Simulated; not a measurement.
# Te2Pb (model cell, started as rutile): following an unstable mode, part 3 of 3

Aim: this structure of Te2Pb (model cell, started as rutile) is to be tested for unstable modes, and one is followed downhill.

DFT PBEsol, scalar-relativistic, plane waves, PAW.

So far. Step 5 (Energy along the mode, all amplitudes (two of the runs …): The lowest of the steps tried is the last one, at 0.6 Å, 110 meV/atom below the parent; the bottom of the well need not coincide with a step. Step 7 (The new phase in its own primitive cell): The largest force component left is 0.29 meV/Å and the pressure is 0.000 GPa, within the tolerances set. The cell now holds 36.97 Å³/atom.

The structure was built from a prototype and need not be the compound's stable phase.

## Step 8: Modes of the new phase, k-mesh 6×6×6

A relaxed structure may still be a saddle point, so its zone-centre modes are computed. No field response is asked.

Contents of input.yaml:

```yaml
crystal:
  lattice:
    - [5.8548654602, 0.0, 0.0]
    - [0.0, 6.8032348494, 0.0]
    - [0.0, 0.0, 5.5695573754]
  atoms:
    - { symbol: Pb, position: [0.0, 0.0, 0.0] }
    - { symbol: Pb, position: [0.5, 0.5, 0.5] }
    - { symbol: Te, position: [0.2277347901, 0.4331569943, 0.0] }
    - { symbol: Te, position: [0.7722652099, 0.5668430057, 0.0] }
    - { symbol: Te, position: [0.2722652099, 0.9331569943, 0.5] }
    - { symbol: Te, position: [0.7277347901, 0.0668430057, 0.5] }
kpoints:
  mp_grid: { grid: [6, 6, 6] }
hamiltonian:
  xc: pbesol
scf:
  occupations: { method: methfessel_paxton, width: 0.2 }
output:
  eigenvalues: true
phonons:
  method: dfpt
```

Command:

```console
dft run input.yaml --threads 8 --pin off --max-ram 14336MiB --backend cpu --events-out ev --progress --plain --runs-dir out
```

Numbers of over 12 decimals in the logs are rounded to 6 here.

What it wrote:

```text
[...]
Crystal: 6 atoms, lattice volume = 221.847 Å³
Basis set: ecut = 420 eV, 4351 PW (Γ), exchange–correlation on 80×96×80 points (8 copies of the dense FFT grid, shifted against one another)
Bands: 56, of which v1, the nominal top of the filled ones, is band 46 counted from 1 (45 counted from 0)
Symmetry: 8 space group operations
k-points: 80 of 216 (irreducible under 2 space group operations, time reversal used)
[...]
SCF iter   1: F=—  HF=-51116.545031 eV  |F-HF|=—  |Δ(HF+E_count)|=         —  Δρ=2.33e-3  dr2=1.54e-2  ethr=1.77e-3  ⟨swp⟩=8.3  Hψ=18567  notcnv=0
[...]
SCF iter  11: F=-51116.537221 eV  HF=-51116.537221 eV  |F-HF|=0.00e0  |Δ(HF+E_count)|=    0.00e0  S|Δr|=    0.00e0  Δρ=3.18e-8  dr2=2.33e-12  ethr=1.00e-12  ⟨swp⟩=11.9  Hψ=22983  notcnv=0
SCF 1 converged in 11 iterations: F = -51116.537221 eV  dr2 = 2.33e-12
[...]
SCF converged after 11 iterations
[...]
Free energy (F): -51116.537221 eV
[...]
Internal energy: -51116.546418 eV  (E = F + TS)
E sigma→0 (E₀):  -51116.539520 eV
Entropy (-TS):   0.009197 eV (1.533 meV/atom)
Fermi energy:    7.868031 eV
[...]
--- Band table (eV; the first three rows and the last of 80) ---
  k-point 0: bands = [... 42 lower, 6.4142, 6.6674, 7.2132, 7.4078, 8.2081, 8.4060, 8.9643, 9.3094, ... 6 higher]
  k-point 1: bands = [... 42 lower, 6.1527, 6.5020, 6.7283, 7.2904, 8.2850, 9.2204, 9.2457, 9.5967, ... 6 higher]
  k-point 2: bands = [... 42 lower, 6.0209, 6.0243, 6.6950, 6.9978, 8.5573, 9.5636, 9.6432, 10.2779, ... 6 higher]
  k-point 79: bands = [... 42 lower, 6.4818, 6.4818, 7.5319, 7.5319, 7.9307, 7.9307, 9.3805, 9.3805, ... 6 higher]
[...]
ASR residual: 1.413e-4 → 0.000e0 eV/Å²; symmetrization residual: 7.156e-5 eV/Å²
  ASR residual per site (eV/Å²): 1.41e-4 1.41e-4 1.11e-4 1.11e-4 1.11e-4 1.11e-4
[...]
```

The job ended after 1.8 min (8 threads of Arm Neoverse V2, shared host; peak memory 3.5 GiB; 14 min of CPU time).

This step gave:

- sum-rule residual before enforcement: 1.41e-4 eV/Å²
- point group: mmm
- highest optical mode at the zone centre (no LO-TO term): 150.2 cm⁻¹
- lowest optical zone-centre mode: -28.38 cm⁻¹

Patterns of degenerate modes are one choice out of their space. Modes at Γ, with each element's share of the kinetic energy (negative means imaginary):

| mode | frequency (cm⁻¹) | symmetry | Pb % | Te % |
| --- | --- | --- | --- | --- |
| 1 | -28.4 | B2u | 26 | 74 |
| 2 | 0.0 | acoustic | 45 | 55 |
| 3 | 0.0 | acoustic | 45 | 55 |
| 4 | 0.0 | acoustic | 45 | 55 |
| 5 | 23.6 | Au | 63 | 37 |
| 6 | 31.9 | B3u | 60 | 40 |
| 7 | 58.5 | Au | 37 | 63 |
| 8 | 60.0 | B3u | 58 | 42 |
| 9 | 61.3 | B1u | 55 | 45 |
| 10 | 62.8 | B2u | 62 | 38 |
| 11 | 71.6 | B3u | 37 | 63 |
| 12 | 71.7 | B2u | 67 | 33 |
| 13 | 93.8 | Ag | 0 | 100 |
| 14 | 95.4 | B3g | 0 | 100 |
| 15 | 96.5 | B1g | 0 | 100 |
| 16 | 97.5 | B2g | 0 | 100 |
| 17 | 149.8 | Ag | 0 | 100 |
| 18 | 150.2 | B1g | 0 | 100 |

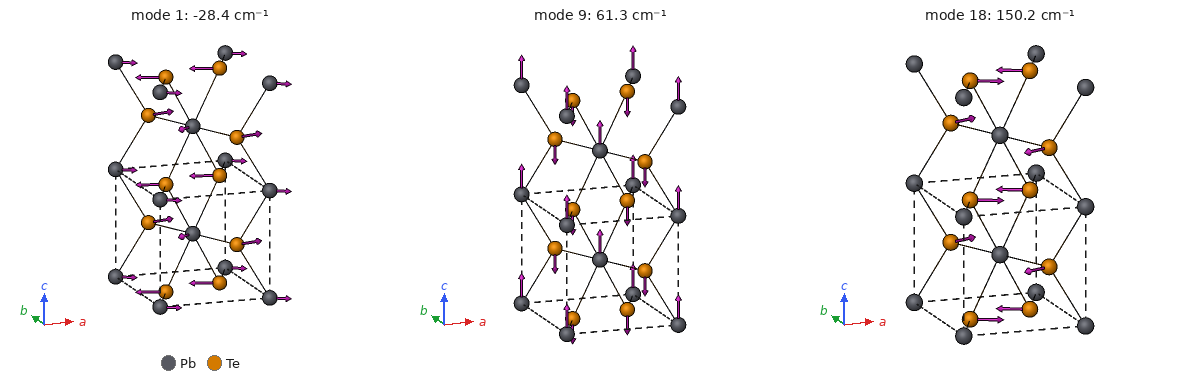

Displacement patterns of modes 1, 9 and 18 at Γ; arrows are exaggerated. 1×1×2 cells are drawn. Some periodic images of atoms are drawn too.

Before it was imposed, the acoustic sum rule was missed by 1.4e-4 eV/Å². Small misses are needed for a sound result but don't prove that mesh and cutoff are converged. The lowest optical mode is imaginary, 28.4i cm⁻¹, so the energy falls along it.

## Step 9: The phases reached

The phases reached along the modes that were followed are set side by side.

Energies are those of the first relaxation, on the mesh of the frozen mode; space group, volume and gap are those of the last relaxation. Phases, by row:

| mode frozen in | space group | energy from parent (meV/atom) | volume (Å³/atom) | gap on mesh (eV) | lowest zone-centre optical mode (cm⁻¹) | largest shift (Å) |
| --- | --- | --- | --- | --- | --- | --- |
| parent | P4_2/mnm | 0 | 37.72 | 0 | – | – |
| q = (0, 0, 0), 62i cm⁻¹ | P4_2/m | -102.4 | 37.35 | 0 | -20.3 | 0.688 |
| q = (0, 0, 0), 57i cm⁻¹ | Pnnm | -271.3 | 36.97 | 0.232 | -28.4 | 0.914 |

## Step 10: Results

```
unstable mode of the parent                                                      : q = (0, 0, 0), 57i cm⁻¹
depth at the lowest point sampled                                                : 110 meV/atom
largest atomic shift at that point                                               : 0.6 Å
space group reached (within 0.01 Å)                                              : Pnnm
energy gained over the parent (first relaxation, on the mesh of the frozen mode) : 271 meV/atom
volume per atom, phase reached                                                   : 37.0 Å³
gap on the k-mesh, phase reached                                                 : 0.232 eV
lowest optical zone-centre mode, phase reached                                   : -28.4 cm⁻¹
highest optical mode at the zone centre (no LO-TO term), phase reached           : 150 cm⁻¹
```

Along this mode the structure falls into Pnnm, 271 meV/atom below the parent. At the parent's cell the well is 110.4 meV/atom deep on the steps tried, with its lowest point at a shift of 0.6 Å. That is the last step tried, so the steps alone don't bracket the bottom of the well. Relaxing atoms and cell changes the gain by +160.89 meV/atom against the lowest step (energies at zero smearing). The new phase still has an imaginary mode at the zone centre of its cell, so it is a saddle point on the way to a lower structure. Of the 2 patterns followed to their end from this parent, this one reaches the lowest energy. Each path keeps the symmetry of its pattern, so a lower phase may lie along a pattern not tried. With no gap, or one that is small against the smearing, the frequencies hang on the k mesh and the smearing, most of all near Kohn anomalies. Spin-orbit coupling is left out, which can matter for the heavy elements here. The starting cell was built on a prototype and not taken from a measurement, so the phase need not exist.

[Logs are printed without paths, hosts, clocks, repeated set-up lines and the standing remarks that a program may print on its own settings, such as how far it seeks lower states.]

[Hosts, paths, dates, database ids (printed as entryN), source tags and the programs' standing remarks are cut or masked in the printed files.]
